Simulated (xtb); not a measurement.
# CH3AlF2O (SMILES C[O][Al]([F])[F]) at GFN2-xTB

We compute a structure relaxation of CH3AlF2O. 

The results are computed with xtb 6.7.1 later snapshot.

3 further runs of the same task are left out: 3 set aside as unsound or not needed.

### 1 Starting point

CH3AlF2O has 8 atoms, charge 0, and is taken as a singlet. As SMILES, `C[O][Al]([F])[F]`. All atoms were displaced at random from a relaxed shape. The run starts from this shape.

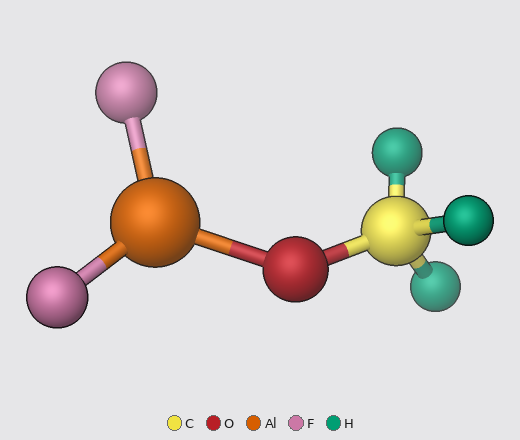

Viewed from a chosen angle; carbon yellow, oxygen red, aluminium orange, fluorine pink, hydrogen teal.

### 2 A geometry optimisation at GFN2-xTB

Contents of geom.xyz:

```xyz
8

C     -0.20337000     0.83475000     0.89339000
O     -0.50553000    -0.29951000     0.23699000
Al     0.25103000    -1.21345000    -1.04857000
F     -0.36117000    -2.58446000    -1.48275000
F      1.47470000    -0.55302000    -1.94487000
H      0.47695000     1.39708000     0.48436000
H      0.01690000     0.67702000     1.94388000
H     -1.14032000     1.66851000     0.88465000
```

Run with:

```sh
$ xtb geom.xyz -o crude --uhf 0 -P 1 | tee run.log
```

Output:

```text
* xtb version 6.7.1
   ID    Z sym.   atoms
    1    6 C      1
    2    8 O      2
    3   13 Al     3
    4    9 F      4, 5
    5    1 H      6-8

           -------------------------------------------------
          |                Calculation Setup                |
           -------------------------------------------------

          program call               : xtb geom.xyz -o crude --uhf 0 -P 1
          coordinate file            : geom.xyz
          omp threads                :                     1

           -------------------------------------------------
          |                 G F N 2 - x T B                 |
           -------------------------------------------------

      * Hamiltonian:
        H0-scaling (s, p, d)           1.850000    2.230000    2.230000
        zeta-weighting                 0.500000
      * Dispersion:
        s8                             2.700000
        a1                             0.520000
        a2                             5.000000
        s9                             5.000000
      * Repulsion:
        kExp                           1.500000    1.000000
        rExp                           1.000000
      * Coulomb:
        alpha                          2.000000
        third order                    shell-resolved
        anisotropic                    true
        a3                             3.000000
        a5                             4.000000
        cn-shift                       1.200000
        cn-exp                         4.000000
        max-rad                        5.000000

          ...................................................
          :                      SETUP                      :
          :.................................................:
          :  # basis functions                  29          :
          :  # atomic orbitals                  28          :
          :  # shells                           14          :
          :  # electrons                        30          :
          :  max. iterations                   250          :
          :  Hamiltonian                  GFN2-xTB          :
          :  restarted?                      false          :
          :  GBSA solvation                  false          :
          :  PC potential                    false          :
          :  electronic temp.          300.0000000     K    :
          :  accuracy                    1.0000000          :
          :  -> integral cutoff          0.2500000E+02      :
          :  -> integral neglect         0.1000000E-07      :
          :  -> SCF convergence          0.1000000E-05 Eh   :
          :  -> wf. convergence          0.1000000E-03 e    :
          :  Broyden damping             0.4000000          :
          :  net charge                          0          :
          :  unpaired electrons                  0          :
          ...................................................

 iter      E             dE          RMSdq      gap      omega  full diag
   1    -18.5047705 -0.185048E+02  0.131E+01    5.19       0.0  T
   2    -18.5559043 -0.511337E-01  0.731E+00    4.15       1.0  T
   3    -18.5620792 -0.617499E-02  0.106E+00    3.25       1.0  T
[... 8 lines of this table left out ...]
  12    -18.5665901 -0.243750E-08  0.231E-04    3.59     153.1  T

   *** convergence criteria satisfied after 12 iterations ***

         #    Occupation            Energy/Eh            Energy/eV
      -------------------------------------------------------------
         1        2.0000           -0.8379706             -22.8023
       ...           ...                  ...                  ...
         9        2.0000           -0.5357912             -14.5796
        10        2.0000           -0.5349773             -14.5575
        11        2.0000           -0.5227471             -14.2247
[... 8 lines of this table left out ...]
        20                         -0.0349755              -0.9517
       ...                                ...                  ...
        28                          1.1307072              30.7681
      -------------------------------------------------------------
                  HL-Gap            0.1318096 Eh            3.5867 eV
             Fermi-level           -0.3716150 Eh          -10.1122 eV

 SCC (total)                   0 d,  0 h,  0 min,  0.003 sec
 SCC setup                      ...        0 min,  0.000 sec (  1.484%)
 Dispersion                     ...        0 min,  0.000 sec (  0.671%)
 classical contributions        ...        0 min,  0.000 sec (  0.133%)
 integral evaluation            ...        0 min,  0.000 sec ( 13.636%)
 iterations                     ...        0 min,  0.002 sec ( 58.959%)
 molecular gradient             ...        0 min,  0.001 sec ( 23.491%)
 printout                       ...        0 min,  0.000 sec (  1.331%)

[... 3 lines left out ...]
         :: total energy             -18.444311595438 Eh    ::
[... 32 lines left out ...]
          :   energy convergence         0.5000000E-03 Eh   :
          :   grad. convergence          0.1000000E-01 Eh/α :
[... 26 lines left out ...]
 * total energy  :   -18.4443116 Eh     change       -0.1498357E-09 Eh
[... 16 lines left out ...]
 * total energy  :   -18.4691827 Eh     change       -0.2487108E-01 Eh
[... 16 lines left out ...]
 * total energy  :   -18.4749621 Eh     change       -0.5779449E-02 Eh
[... 16 lines left out ...]
 * total energy  :   -18.4760081 Eh     change       -0.1045987E-02 Eh
[... 18 lines left out ...]
 * total energy  :   -18.4763620 Eh     change       -0.3538378E-03 Eh
[... 4 lines left out ...]
   *** GEOMETRY OPTIMIZATION CONVERGED AFTER 5 ITERATIONS ***
[... 2 lines left out ...]
 total energy gain   :        -0.0320504 Eh      -20.1119 kcal/mol
[... 15 lines left out ...]
 final structure:
[... 30 lines left out ...]
          |                Final Singlepoint                |
[... 18 lines left out ...]
          :  -> SCF convergence          0.1000000E-05 Eh   :
          :  -> wf. convergence          0.1000000E-03 e    :
[... 10 lines left out ...]
   *** convergence criteria satisfied after 3 iterations ***
[... 16 lines left out ...]
 SCC (total)                   0 d,  0 h,  0 min,  0.002 sec
 SCC setup                      ...        0 min,  0.000 sec (  9.543%)
 Dispersion                     ...        0 min,  0.000 sec (  0.592%)
 classical contributions        ...        0 min,  0.000 sec (  0.217%)
 integral evaluation            ...        0 min,  0.000 sec ( 21.072%)
 iterations                     ...        0 min,  0.001 sec ( 27.796%)
 molecular gradient             ...        0 min,  0.001 sec ( 37.656%)
 printout                       ...        0 min,  0.000 sec (  2.644%)

         :::::::::::::::::::::::::::::::::::::::::::::::::::::
         ::                     SUMMARY                     ::
         :::::::::::::::::::::::::::::::::::::::::::::::::::::
         :: total energy             -18.476361951580 Eh    ::
         :: gradient norm              0.008195488411 Eh/a0 ::
         :: HOMO-LUMO gap              4.261664991237 eV    ::
         ::.................................................::
         :: SCC energy               -18.577576201397 Eh    ::
         :: -> isotropic ES            0.086779573616 Eh    ::
         :: -> anisotropic ES          0.003327387600 Eh    ::
         :: -> anisotropic XC         -0.002062420030 Eh    ::
         :: -> dispersion             -0.003196587267 Eh    ::
         :: repulsion energy           0.101214249817 Eh    ::
         :: add. restraining           0.000000000000 Eh    ::
         :: total charge              -0.000000000000 e     ::
         :::::::::::::::::::::::::::::::::::::::::::::::::::::

           -------------------------------------------------
          |                Property Printout                |
           -------------------------------------------------

    * Orbital Energies and Occupations

         #    Occupation            Energy/Eh            Energy/eV
      -------------------------------------------------------------
         1        2.0000           -0.8253612             -22.4592
       ...           ...                  ...                  ...
         3        2.0000           -0.7088007             -19.2874
         4        2.0000           -0.6398075             -17.4100
         5        2.0000           -0.5720478             -15.5662
[... 20 lines of this table left out ...]
        26                          0.4185434              11.3891
       ...                                ...                  ...
        28                          1.0551374              28.7118
      -------------------------------------------------------------
                  HL-Gap            0.1566133 Eh            4.2617 eV
             Fermi-level           -0.3754132 Eh          -10.2155 eV

     #   Z          covCN         q      C6AA      α(0)
     1   6          3.670     0.031    20.292     6.457
     2   8          1.585    -0.312    19.264     5.923
     3  13          2.128     0.559   140.504    27.570
[... 4 lines of this table left out ...]
     8   1          0.924     0.065     2.142     2.289

 Mol. C6AA /au·bohr⁶  :        956.200842
 Mol. C8AA /au·bohr⁸  :      38732.773018
 Mol. α(0) /au        :         54.886957

Wiberg/Mayer (AO) data.
largest (>0.10) Wiberg bond orders for each atom

 ---------------------------------------------------------------------------
     #   Z sym  total        # sym  WBO       # sym  WBO       # sym  WBO
 ---------------------------------------------------------------------------
     1   6      3.929 --     7      0.977     6      0.977     8      0.977
                             2      0.955
     2   8      2.419 --     3      1.351     1      0.955
     3  13      3.887 --     2      1.351     4      1.254     5      1.222
     4   9      1.342 --     3      1.254
     5   9      1.318 --     3      1.222
     6   1      0.996 --     1      0.977
     7   1      0.996 --     1      0.977
     8   1      0.996 --     1      0.977
 ---------------------------------------------------------------------------

Topologies differ in total number of bonds
Writing topology from bond orders to xtbtopo.mol

molecular dipole:
                 x           y           z       tot (Debye)
 q only:       -0.093       0.830       0.723
   full:       -0.069       0.844       0.712       2.812
molecular quadrupole (traceless):
                xx          xy          yy          xz          yz          zz
 q only:        0.023      -1.517      -0.448       2.146      -0.974       0.425
  q+dip:        0.705      -1.943      -1.320       2.177      -1.974       0.615
   full:        0.498      -3.275      -1.487       4.362      -2.544       0.989

           -------------------------------------------------
          |                Geometry Summary                 |
           -------------------------------------------------

      molecular mass/u    :       96.0123079
   center of mass at/Å    :        0.1605656      -0.8487581      -0.7867894
  moments of inertia/u·Å² :        0.7931286E+02   0.1861624E+03   0.2622075E+03
rotational constants/cm⁻¹ :        0.2125460E+00   0.9055338E-01   0.6429118E-01

 * 7 selected distances

     #   Z          #   Z                                           value/Å
     1   6          2   8                                         1.4135404
     2   8          3  13                                         1.6534822 (max)
     3  13          4   9                                         1.6305073
     3  13          5   9                                         1.6460238
     1   6          6   1                                         1.0956035
     1   6          7   1                                         1.0921406 (min)
     1   6          8   1                                         1.0975697

 * 4 distinct bonds (by element types)

   Z      Z             #   av. dist./Å        max./Å        min./Å
   1 H    6 C           3     1.0951046     1.0975697     1.0921406
   6 C    8 O           1     1.4135404     1.4135404     1.4135404
   8 O   13 Al          1     1.6534822     1.6534822     1.6534822
   9 F   13 Al          2     1.6382655     1.6460238     1.6305073

optimized geometry written to: xtbopt.xyz

           -------------------------------------------------
          | TOTAL ENERGY              -18.476361951580 Eh   |
          | GRADIENT NORM               0.008195488411 Eh/α |
          | HOMO-LUMO GAP               4.261664991237 eV   |
           -------------------------------------------------

------------------------------------------------------------------------
------------------------------------------------------------------------
 total:
 * wall-time:     0 d,  0 h,  0 min,  0.023 sec
 *  cpu-time:     0 d,  0 h,  0 min,  0.023 sec
 * ratio c/w:     1.000 speedup
 SCF:
 * wall-time:     0 d,  0 h,  0 min,  0.003 sec
 *  cpu-time:     0 d,  0 h,  0 min,  0.003 sec
 * ratio c/w:     1.000 speedup
 ANC optimizer:
 * wall-time:     0 d,  0 h,  0 min,  0.014 sec
 *  cpu-time:     0 d,  0 h,  0 min,  0.014 sec
 * ratio c/w:     1.000 speedup
```

Standard error:

```text
normal termination of xtb
```

It also wrote xtbopt.xyz:

```text
8
 energy: -18.476361951580 gnorm: 0.008195488411 xtb: 6.7.1
C           -0.23961715031252        0.90428462512576        0.90434416304571
O           -0.45818057972432       -0.29093037875230        0.18199570629015
Al           0.21324893570269       -1.14947474016631       -1.06142174349159
F           -0.40407328162604       -2.61145596511598       -1.43569136634944
F            1.48094526764613       -0.56521334170712       -1.93376249995613
H            0.59492726453433        1.48413243185877        0.49488233255796
H           -0.01945891964114        0.65201467705997        1.94389261733006
H           -1.15860153657913        1.50356269169721        0.87284079057328
```

It took 0.033 s on 1 thread of Arm Neoverse V2, shared host.

Steps, from the record of the run:

```csv
step,energy from the first frame kept (eV)
0,0.0000
1,-0.6768
2,-0.8340
3,-0.8625
4,-0.8721
```

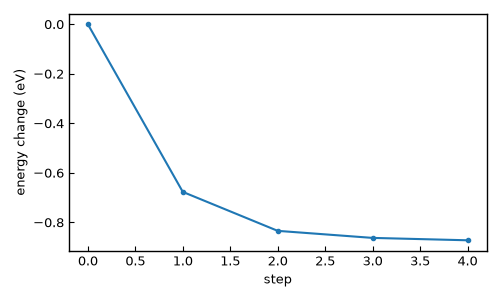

Energy along the run.

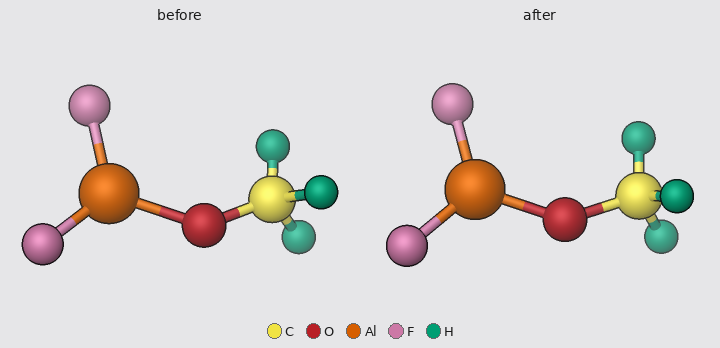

Before and after, at one scale.

After the run. Bond lengths: C1–O2 1.414 Å, O2–Al3 1.653 Å, Al3–F4 1.631 Å, Al3–F5 1.646 Å, C1–H6 1.096 Å, C1–H7 1.092 Å, C1–H8 1.098 Å. Angles: C1–O2–Al3 139.5°, O2–Al3–F4 119.0°, O2–Al3–F5 121.8°, F4–Al3–F5 119.2°, O2–C1–H6 112.0°, O2–C1–H7 108.8°, O2–C1–H8 108.5°, H6–C1–H7 108.9°, H6–C1–H8 109.8°, H7–C1–H8 108.8°.

### 3 Summary of results

Level: GFN2-xTB.

```
                      quantity         value
       total energy at the end  -18.47636 Eh
                 dipole moment        2.81 D
                   HOMO energy     -12.35 eV
                   LUMO energy      -8.08 eV
                 HOMO–LUMO gap       4.26 eV
             dispersion energy  -8.39 kJ/mol
mean polarisability (D4 model)    54.9 bohr³
```

What this shows: At the final geometry: Bond lengths: C1–O2 1.414 Å, O2–Al3 1.653 Å, Al3–F4 1.631 Å, Al3–F5 1.646 Å, C1–H6 1.096 Å, C1–H7 1.092 Å, C1–H8 1.098 Å. Angles: C1–O2–Al3 139.5°, O2–Al3–F4 119.0°, O2–Al3–F5 121.8°, F4–Al3–F5 119.2°, O2–C1–H6 112.0°, O2–C1–H7 108.8°, O2–C1–H8 108.5°, H6–C1–H7 108.9°, H6–C1–H8 109.8°, H7–C1–H8 108.8°. The optimisation took 5 steps and changed the energy by -0.872 eV. Mulliken charges run from -0.31 on O2 to +0.56 on Al3.
